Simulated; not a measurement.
# Transmission past a defect: Au wire along [110], 4 atoms a period, Au placed on top of one Au

Wanted: the relaxed defect and the transmission past it, beside the channels of the perfect wire.

Calculated with an electronic-structure code; DFT PBE, plane waves, PAW; relaxation of a wire's period, in the first sound run; inputs show where later runs differ.

### 1. Starting point

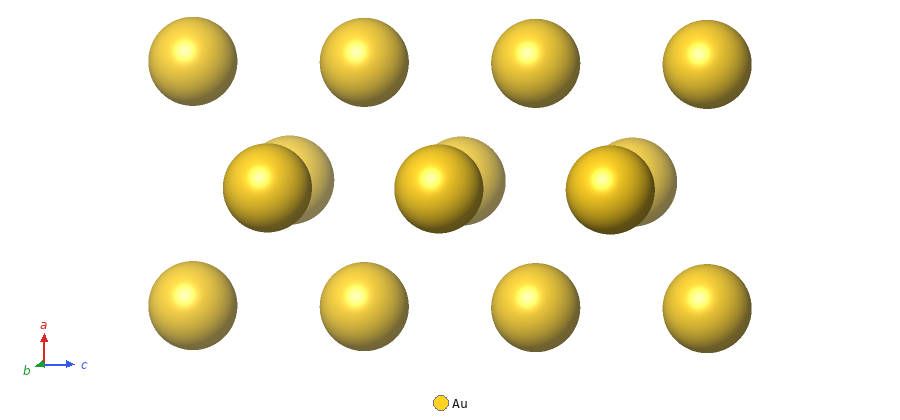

The starting structure, seen from the side, with the c axis across the page (gold yellow). 1×1×3 cells are drawn. Some periodic images of atoms are drawn too.

The cell holds 4 atoms: 4 Au. Cell: a = 10.960 Å, b = 9.742 Å, c = 2.942 Å, α = 90.0°, β = 90.0°, γ = 90.0°. Vacuum lies along a and b. The structure's axis is c.

### 2. Relaxation of atoms and period

Band widths follow the bond lengths, so the wire is relaxed first. The atoms and the third cell vector are free; the box across stays fixed as vacuum. A Fermi-Dirac smearing is set since the result may be a metal. The pressure printed is a third of the stress's trace over the whole box, vacuum included; only the stress along the axis is relaxed.

File input.yaml:

```yaml
crystal:
  lattice:
    - [10.96, 0.0, 0.0]
    - [0.0, 9.742, 0.0]
    - [0.0, 0.0, 2.9415642097]
  atoms:
    - { symbol: Au, position: [0.310218978, 0.499977633, 0.0] }
    - { symbol: Au, position: [0.689781022, 0.499977633, 0.0] }
    - { symbol: Au, position: [0.5, 0.349004311, 0.5] }
    - { symbol: Au, position: [0.5, 0.650950956, 0.5] }
kpoints:
  mp_grid: { grid: [1, 1, 28] }
scf:
  occupations: { method: fermi_dirac, width: 0.05 }
hamiltonian:
  xc: pbe
relax:
  cell: { fix: [a, b, alpha, beta, gamma] }
  max_steps: 60
```

On the command line:

```
$ dft run input.yaml --threads 4 --pin off --max-ram 16384MiB --backend cpu --events-out ev --progress --plain --runs-dir out
```

Numbers of over 12 decimals in the logs are rounded to 6 here.

The program printed:

```text
Engine: dft, aarch64-unknown-linux-gnu
Pseudopotentials: kind: paw
Pseudopotential: Au, paw, valence charge 19, recommended cutoff 420 eV (normal), Au.paw
Functional definition: PBE
  parameter kappa = 0.804
  parameter beta = 0.066725
  exchange = pbe_x(kappa = kappa, mu = beta*pi^2/3)
  correlation = pbe_c(beta = beta)
Crystal: 4 atoms, lattice volume = 314.078 Å³
Basis set: ecut = 420 eV, 6113 PW (Γ), exchange–correlation on 150×144×40 points (8 copies of the dense FFT grid, shifted against one another)
Bands: 46, of which v1, the nominal top of the filled ones, is band 38 counted from 1 (37 counted from 0)
Symmetry: 8 space group operations
Space group: Pmmm (ITA 47), of the structure as read, at distance tolerance 6.8e-5 Å
k-points: 15 of 28
Non-local potential: Au, projectors of the file, l = 0: 3, l = 1: 2, l = 2: 2, l = 3: 1
PAW form: soft (Blöchl's): semilocal exchange-correlation on the pseudo side does not see the compensation charge
PAW one-centre angular grid: Au, 590 points (default); XC on 64 Gauss nodes
Initial density: superposition of atomic densities (neutral atoms: chi_scale 0, normalization atom), corrected by the library's trained network
Initial wavefunctions: pseudopotential atomic-orbital guess
Functional: x = pbe(κ = 0.804, μ = 0.219515), c = pbe(β = 0.066725)
SCF iter   1: F=—  HF=-52594.072263 eV  |F-HF|=—  |Δ(HF+E_count)|=         —  Δρ=2.08e-3  dr2=2.21e-2  ethr=1.77e-3  ⟨swp⟩=7.3  Hψ=2830  notcnv=0  defer=3
preconditioner: auto → LDOS  [metal: Δε(μ)=0.119 eV  Ē_g=6.925 eV  σ=0.050 eV  W_gap=0.42  n_scr=42 (ndim 8)  ℏωp=13.9 eV  f_vac=0.644  D(μ)=1.30/eV (n_scr^D=8)  β→1.0]
SCF iter   2: F=—  HF=-52594.082263 eV  |F-HF|=—  |Δ(HF+E_count)|=   1.00e-2  Δρ=1.66e-3  dr2=2.93e-2  ethr=2.91e-5  ⟨swp⟩=3.7  Hψ=1801  notcnv=0  defer=30
SCF iter   3: F=—  HF=-52594.076817 eV  |F-HF|=—  |Δ(HF+E_count)|=   5.45e-3  Δρ=7.59e-4  dr2=6.14e-3  ethr=2.91e-5  ⟨swp⟩=2.1  Hψ=1081  notcnv=0  defer=30
SCF iter   4: F=—  HF=-52594.075468 eV  |F-HF|=—  |Δ(HF+E_count)|=   1.35e-3  Δρ=1.69e-4  dr2=1.83e-4  ethr=8.07e-6  ⟨swp⟩=2.0  Hψ=990  notcnv=0  defer=30
SCF iter   5: F=—  HF=-52594.075414 eV  |F-HF|=—  |Δ(HF+E_count)|=   5.39e-5  Δρ=4.85e-5  dr2=1.09e-5  ethr=2.41e-7  ⟨swp⟩=2.0  Hψ=991  notcnv=0  defer=30
SCF iter   6: F=—  HF=-52594.075265 eV  |F-HF|=—  |Δ(HF+E_count)|=   1.49e-4  Δρ=1.17e-5  dr2=5.77e-7  ethr=1.43e-8  ⟨swp⟩=2.0  Hψ=1003  notcnv=0  defer=30
SCF iter   7: F=-52594.075265 eV  HF=-52594.075265 eV  |F-HF|=1.03e-8  |Δ(HF+E_count)|=   7.35e-8  Δρ=3.87e-6  dr2=4.24e-8  ethr=1.32e-10  ⟨swp⟩=5.2  Hψ=2629  notcnv=0
SCF 1 converged in 7 iterations: F = -52594.075265 eV  dr2 = 4.24e-8
  greatest PAW one-centre occupation: 1.000 electrons in one spin orbital (limit 2), on the Au atom at site 3 (counted from 0), in its partial waves of l = 0
relax step   1: F+E_penalty+E_count = -52594.07526498 eV  Δ(F+E_penalty+E_count) = +0.000e0 eV  max|allowed force component| = 7.990e-1 eV/Å  Δτ_max = 0.0000 Å  P = -2.055 GPa  Ω = 314.078 Å³  fix = [a, b, alpha, beta, gamma]  reactions: a -1.612, b -0.532 GPa  (7 SCF iters, dr2 threshold 1.00e-7 eV, accepted)
Crystal: 4 atoms, lattice volume = 298.729 Å³
Basis set: ecut = 420 eV, 5841 PW (Γ), exchange–correlation on 150×144×40 points (8 copies of the dense FFT grid, shifted against one another)
Initial density: handed on by an earlier stage of this run
Initial wavefunctions: those handed on with the density
iter 1 solved again at ethr=1.54e-4 eV; its pass at ethr=3.10e-3 eV (dr2=1.17e-1 eV) is discarded
SCF iter   1: F=—  HF=-52594.393820 eV  |F-HF|=—  |Δ(HF+E_count)|=         —  Δρ=5.68e-3  dr2=1.18e-1  ethr=1.54e-4  ⟨swp⟩=2.0  Hψ=3525  notcnv=0
preconditioner: auto → LDOS  [metal: Δε(μ)=0.118 eV  Ē_g=7.436 eV  σ=0.050 eV  W_gap=0.50  n_scr=40 (ndim 8)  ℏωp=14.3 eV  f_vac=0.658  D(μ)=1.66/eV (n_scr^D=8)  β→1.0]
SCF iter   2: F=—  HF=-52594.407052 eV  |F-HF|=—  |Δ(HF+E_count)|=   1.32e-2  Δρ=5.63e-3  dr2=1.73e-1  ethr=1.54e-4  ⟨swp⟩=3.5  Hψ=1451  notcnv=0
SCF iter   3: F=—  HF=-52594.365981 eV  |F-HF|=—  |Δ(HF+E_count)|=   4.11e-2  Δρ=7.51e-4  dr2=1.48e-3  ethr=1.54e-4  ⟨swp⟩=2.5  Hψ=1218  notcnv=0  defer=16
SCF iter   4: F=—  HF=-52594.365899 eV  |F-HF|=—  |Δ(HF+E_count)|=   8.20e-5  Δρ=3.61e-4  dr2=7.76e-4  ethr=1.94e-6  ⟨swp⟩=3.0  Hψ=1491  notcnv=0  defer=16
SCF iter   5: F=—  HF=-52594.365735 eV  |F-HF|=—  |Δ(HF+E_count)|=   1.64e-4  Δρ=8.34e-5  dr2=1.63e-5  ethr=1.02e-6  ⟨swp⟩=2.0  Hψ=1004  notcnv=0  defer=16
SCF iter   6: F=—  HF=-52594.365648 eV  |F-HF|=—  |Δ(HF+E_count)|=   8.70e-5  Δρ=2.23e-5  dr2=9.83e-7  ethr=2.14e-8  ⟨swp⟩=2.0  Hψ=1008  notcnv=0  defer=16
SCF iter   7: F=-52594.365649 eV  HF=-52594.365649 eV  |F-HF|=2.17e-8  |Δ(HF+E_count)|=   9.78e-7  Δρ=4.25e-6  dr2=5.93e-8  ethr=5.26e-10  ⟨swp⟩=5.2  Hψ=2633  notcnv=0
SCF 2 converged in 7 iterations: F = -52594.365649 eV  dr2 = 5.93e-8
relax step   2: F+E_penalty+E_count = -52594.36564922 eV  Δ(F+E_penalty+E_count) = -2.904e-1 eV  max|allowed force component| = 8.386e-1 eV/Å  Δτ_max = 0.1676 Å  P = +0.822 GPa  Ω = 298.729 Å³  energy of the carried Pulay correction = +1.150e-3 eV  fix = [a, b, alpha, beta, gamma]  reactions: a +1.224, b +1.425 GPa  (7 SCF iters, dr2 threshold 4.00e-7 eV, accepted)
Crystal: 4 atoms, lattice volume = 294.634 Å³
Basis set: ecut = 420 eV, 5789 PW (Γ), exchange–correlation on 150×144×40 points (8 copies of the dense FFT grid, shifted against one another)
iter 1 solved again at ethr=3.15e-5 eV; its pass at ethr=3.10e-3 eV (dr2=2.39e-2 eV) is discarded
SCF iter   1: F=—  HF=-52594.496086 eV  |F-HF|=—  |Δ(HF+E_count)|=         —  Δρ=3.29e-3  dr2=2.49e-2  ethr=3.15e-5  ⟨swp⟩=2.3  Hψ=3423  notcnv=0
preconditioner: auto → LDOS  [insulator: Δε(μ)=0.150 eV  Ē_g=7.490 eV  σ=0.050 eV  W_gap=0.60  n_scr=40 (ndim 8)  ℏωp=14.3 eV  f_vac=0.650  D(μ)=1.53/eV (n_scr^D=8)  ε∞_Penn≈4.7  β→1.0]
SCF iter   2: F=—  HF=-52594.501870 eV  |F-HF|=—  |Δ(HF+E_count)|=   5.78e-3  Δρ=2.46e-3  dr2=4.90e-2  ethr=3.15e-5  ⟨swp⟩=2.7  Hψ=1427  notcnv=0
SCF iter   3: F=—  HF=-52594.489473 eV  |F-HF|=—  |Δ(HF+E_count)|=   1.24e-2  Δρ=4.03e-4  dr2=6.63e-4  ethr=3.15e-5  ⟨swp⟩=2.1  Hψ=1172  notcnv=0
SCF iter   4: F=—  HF=-52594.489369 eV  |F-HF|=—  |Δ(HF+E_count)|=   1.03e-4  Δρ=1.73e-4  dr2=1.57e-4  ethr=8.72e-7  ⟨swp⟩=2.1  Hψ=1147  notcnv=0  defer=2
SCF iter   5: F=—  HF=-52594.489252 eV  |F-HF|=—  |Δ(HF+E_count)|=   1.18e-4  Δρ=5.04e-5  dr2=8.15e-6  ethr=2.07e-7  ⟨swp⟩=2.0  Hψ=1008  notcnv=0  defer=2
SCF iter   6: F=—  HF=-52594.489251 eV  |F-HF|=—  |Δ(HF+E_count)|=   2.85e-7  Δρ=1.39e-5  dr2=7.57e-7  ethr=1.07e-8  ⟨swp⟩=2.0  Hψ=1010  notcnv=0  defer=2
SCF iter   7: F=-52594.489251 eV  HF=-52594.489251 eV  |F-HF|=1.12e-8  |Δ(HF+E_count)|=   6.75e-8  Δρ=2.61e-6  dr2=1.71e-8  ethr=5.26e-10  ⟨swp⟩=5.0  Hψ=2511  notcnv=0
SCF 3 converged in 7 iterations: F = -52594.489251 eV  dr2 = 1.71e-8
relax step   3: F+E_penalty+E_count = -52594.48925149 eV  Δ(F+E_penalty+E_count) = -1.236e-1 eV  max|allowed force component| = 2.063e-1 eV/Å  Δτ_max = 0.1084 Å  P = +0.012 GPa  Ω = 294.634 Å³  energy of the carried Pulay correction = +1.467e-3 eV  fix = [a, b, alpha, beta, gamma]  reactions: a +0.161, b +0.488 GPa  (7 SCF iters, dr2 threshold 4.00e-7 eV, accepted)
[...]
relax step   4: F+E_penalty+E_count = -52594.51959997 eV  Δ(F+E_penalty+E_count) = -3.035e-2 eV  max|allowed force component| = 9.995e-2 eV/Å  Δτ_max = 0.1073 Å  P = +0.357 GPa  Ω = 288.519 Å³  energy of the carried Pulay correction = +1.947e-3 eV  fix = [a, b, alpha, beta, gamma]  reactions: a +0.111, b +0.344 GPa  (7 SCF iters, dr2 threshold 4.00e-7 eV, accepted)
[...]
relax step   5: F+E_penalty+E_count = -52594.52843428 eV  Δ(F+E_penalty+E_count) = -8.834e-3 eV  max|allowed force component| = 2.357e-2 eV/Å  Δτ_max = 0.0809 Å  P = +0.081 GPa  Ω = 290.772 Å³  energy of the carried Pulay correction = +1.769e-3 eV  fix = [a, b, alpha, beta, gamma]  reactions: a +0.093, b +0.214 GPa  (6 SCF iters, dr2 threshold 4.00e-7 eV, accepted)
[...]
relax step   6: F+E_penalty+E_count = -52594.52870450 eV  Δ(F+E_penalty+E_count) = -2.702e-4 eV  max|allowed force component| = 9.513e-4 eV/Å  Δτ_max = 0.0075 Å  P = +0.072 GPa  Ω = 290.381 Å³  energy of the carried Pulay correction = +1.800e-3 eV  fix = [a, b, alpha, beta, gamma]  reactions: a +0.046, b +0.174 GPa  (5 SCF iters, dr2 threshold 3.47e-8 eV, accepted)
Initial wavefunctions: pseudopotential atomic-orbital guess (no wavefunctions were taken with the density)
iter 1 solved again at ethr=9.69e-7 eV; its pass at ethr=3.10e-3 eV (dr2=7.36e-4 eV) is discarded
SCF iter   1: F=—  HF=-52594.526718 eV  |F-HF|=—  |Δ(HF+E_count)|=         —  Δρ=1.22e-4  dr2=6.61e-6  ethr=9.69e-7  ⟨swp⟩=3.2  Hψ=4681  notcnv=0
preconditioner: auto → LDOS  [insulator: Δε(μ)=0.235 eV  Ē_g=7.569 eV  σ=0.050 eV  W_gap=0.60  n_scr=40 (ndim 8)  ℏωp=14.5 eV  f_vac=0.646  D(μ)=1.10/eV (n_scr^D=4)  ε∞_Penn≈4.6  β→1.0]
SCF iter   2: F=—  HF=-52594.526618 eV  |F-HF|=—  |Δ(HF+E_count)|=   1.01e-4  Δρ=2.78e-5  dr2=1.43e-6  ethr=8.69e-9  ⟨swp⟩=2.2  Hψ=1268  notcnv=0
SCF iter   3: F=—  HF=-52594.526617 eV  |F-HF|=—  |Δ(HF+E_count)|=   3.25e-7  Δρ=1.58e-5  dr2=7.44e-7  ethr=1.88e-9  ⟨swp⟩=2.0  Hψ=1260  notcnv=0
SCF iter   4: F=—  HF=-52594.526617 eV  |F-HF|=—  |Δ(HF+E_count)|=   1.93e-7  Δρ=4.51e-6  dr2=5.84e-8  ethr=9.79e-10  ⟨swp⟩=2.0  Hψ=977  notcnv=0
SCF iter   5: F=—  HF=-52594.526617 eV  |F-HF|=—  |Δ(HF+E_count)|=   1.69e-8  Δρ=9.47e-7  dr2=2.77e-9  ethr=7.69e-11  ⟨swp⟩=2.2  Hψ=1074  notcnv=0
SCF iter   6: F=—  HF=-52594.526617 eV  |F-HF|=—  |Δ(HF+E_count)|=  6.91e-10  Δρ=2.08e-7  dr2=1.70e-10  ethr=3.64e-12  ⟨swp⟩=2.1  Hψ=1240  notcnv=0
SCF iter   7: F=-52594.526617 eV  HF=-52594.526617 eV  |F-HF|=1.46e-11  |Δ(HF+E_count)|=  6.55e-11  Δρ=6.34e-8  dr2=7.96e-12  ethr=1.00e-12  ⟨swp⟩=5.0  Hψ=2515  notcnv=0
SCF 7 converged in 7 iterations: F = -52594.526617 eV  dr2 = 7.96e-12
relax step   7: F+E_penalty+E_count = -52594.52661704 eV  Δ(F+E_penalty+E_count) = +2.087e-3 eV  max|allowed force component| = 7.323e-4 eV/Å  Δτ_max = 0.0000 Å  P = +0.073 GPa  Ω = 290.381 Å³  fix = [a, b, alpha, beta, gamma]  reactions: a +0.047, b +0.174 GPa  stress off target by 1.81e-3 GPa on what of the cell is left free  SCF on the basis re-selected at this cell (its energy is not comparable with the rows above)  (7 SCF iters)
basis re-selected at this cell: Δ(F+E_penalty+E_count) = +2.087e-3 eV, ΔP = +0.001 GPa vs the last step (what re-selecting the basis moved, of the pressure what is left beyond the Pulay correction that the steps carried, after the strain that the cell walked since its last selection, with what the two solves' SCF thresholds leave and, on support functions, any second-order correction that the steps lacked; it is no m [...]
SCF converged after 7 iterations
Free energy (F): -52594.526617 eV
Harris-Foulkes:  -52594.526617 eV  (|F-HF|=1.46e-11)
Internal energy: -52594.517814 eV  (E = F + TS)
E sigma→0 (E₀):  -52594.522215 eV
Entropy (-TS):   -0.008803 eV (-2.201 meV/atom)
Fermi energy:    0.783611 eV
--- Per-component energies (eV) ---
  E_band       = -2256.321924
  E_kinetic    = 2420.280064
  E_local      = -32834.483149  (includes V_loc(G=0)·N_el)
  E_nonlocal   = 298.799954
  E_hartree    = 15202.304023
  E_xc         = -907.525212
  E_vxc        = -1094.177368  (∫ρ·V_xc dr)
  E_paw        = -38829.464429  (= ΣΔE_a)
  E_vpaw       = -1451.354755  (= ΣTr[D̂ρ^β])
  E_aug_tail   = 0.005727  (compensation charges beyond the density's cutoff)
  E_ewald      = 2055.565207
  E_smearing   = -0.008803  (= −TS)
  E_closure    = 0.000000  (closes the sum)
  Σ components = -52594.526617   (vs F -52594.526617, Δ=0.00e0)
--- Forces (eV/Å), atoms counted from 1 ---
  atom   1  Au     0.00066224    -0.00000000     0.00000000
  atom   2  Au    -0.00066224     0.00000000    -0.00000000
  atom   3  Au     0.00000000     0.00073232     0.00000000
  atom   4  Au    -0.00000000    -0.00073232    -0.00000000
  max |Σ_I F_I| component: 1.08e-19 eV/Å
--- Stress (GPa, compression-positive) ---
        0.046697       0.000000       0.000000
        0.000000       0.174417       0.000000
        0.000000       0.000000      -0.001805
  P = ⅓ Tr σ = 0.0731 GPa (0.731 kbar)
--- Relaxed structure (6 steps of the walk, 6 accepted, 1 SCFs on fresh bases) ---
  F+E_penalty+E_count = -52594.52661704 eV   max|allowed force component| = 7.323e-4 eV/Å   (the final SCF, on the basis selected at the relaxed cell)
  cell:  # Å, volume = 290.3806 Å³
    - [10.96, 0, 0]
    - [0, 9.742, 0]
    - [0, 0, 2.719624]
  atoms:
    - { symbol: Au, position: [0.336410, 0.499978, 0] }
    - { symbol: Au, position: [0.663590, 0.499978, 0] }
    - { symbol: Au, position: [0.5, 0.320675, 0.5] }
    - { symbol: Au, position: [0.5, 0.679280, 0.5] }
```

Run time: 20 s. Hardware: 4 threads of Arm Neoverse V2, shared host; peak memory 0.69 GiB; 77 s of CPU time.

Relaxation path:

```csv
step,energy less that of the first step (eV),largest force component (eV/Å),pressure (GPa),volume (Å³)
1,0.0000,0.7990,-2.06,314.08
2,-0.2904,0.8386,0.82,298.73
3,-0.4140,0.2063,0.01,294.63
4,-0.4443,0.1000,0.36,288.52
5,-0.4532,0.0236,0.08,290.77
6,-0.4534,0.0010,0.07,290.38
7*,-0.4514,0.0007,0.07,290.38
```

Relaxation steps marked * repeat the geometry before them on a plane-wave basis chosen anew for their cell, so energy and pressure can jump there.

The run keeps the 8 symmetry operations that it works with, so distortions that break them were not tested.

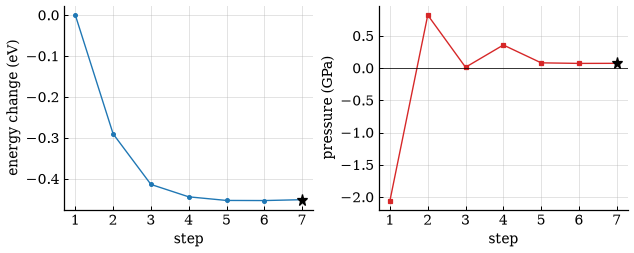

Energy and pressure along the relaxation. Stars mark steps on a basis chosen anew.

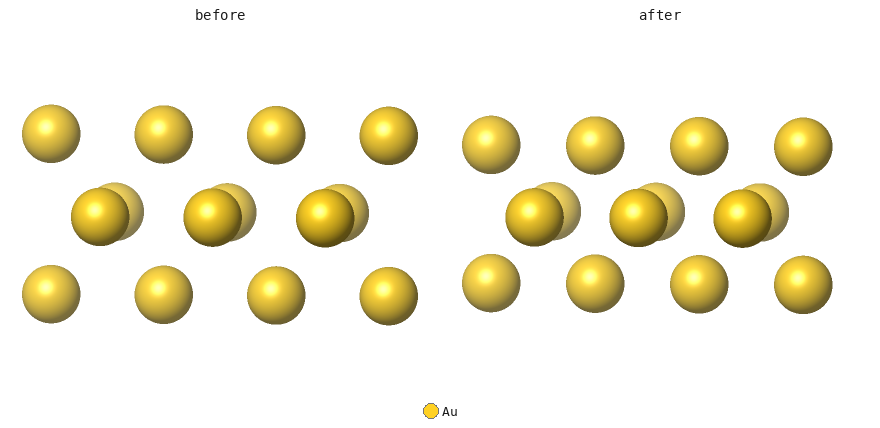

Before and after, at one scale.

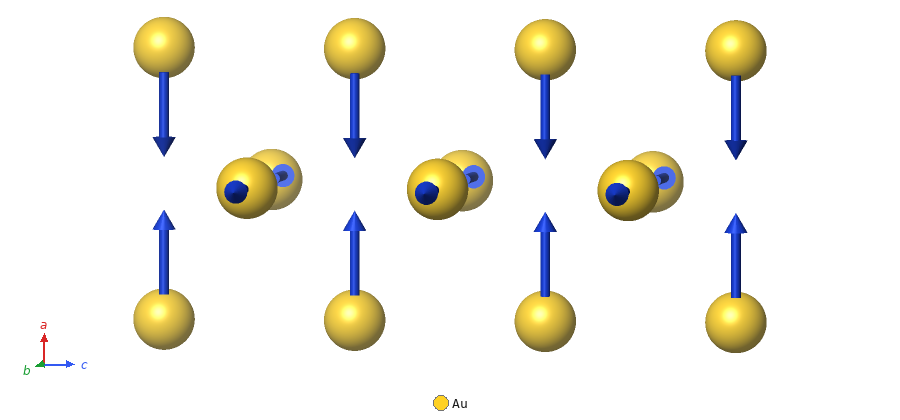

Displacements in the relaxation, exaggerated, measured against the changing cell; the longest in the cell stands for 0.29 Å. 1×1×3 cells are drawn. Some periodic images of atoms are drawn too.

```csv
cell as run,before,after,change
c (Å),2.942,2.720,-7.5 %
```

The atoms that moved most (Å, along periodic axes as changes of fractional coordinates times the final cell, across vacuum about the mean position):

```csv
atom,dx,dy,dz,length
Au1,0.287,0.000,0.000,0.287
Au2,-0.287,0.000,0.000,0.287
Au3,0.000,-0.276,0.000,0.276
Au4,0.000,0.276,0.000,0.276
```

Numbers from this step:

```yaml
energy_at_zero_smearing: -52594.5222 eV
cell_length_along_the_wire: 2.720 Å
```

The cell's length comes to 2.720 Å with spin left out. 1 contact a cell pass between under 1.1 and over 1.27 times the sum of covalent radii, so the wire has rearranged from the shape that names it.

(Part 1 of 3 ends here.)

[Logs are printed without paths, hosts, clocks, repeated set-up lines and the standing remarks that a program may print on its own settings, such as how far it seeks lower states.]

[Hosts, paths, dates, database ids (printed as entryN), source tags and the programs' standing remarks are cut or masked in the printed files.]
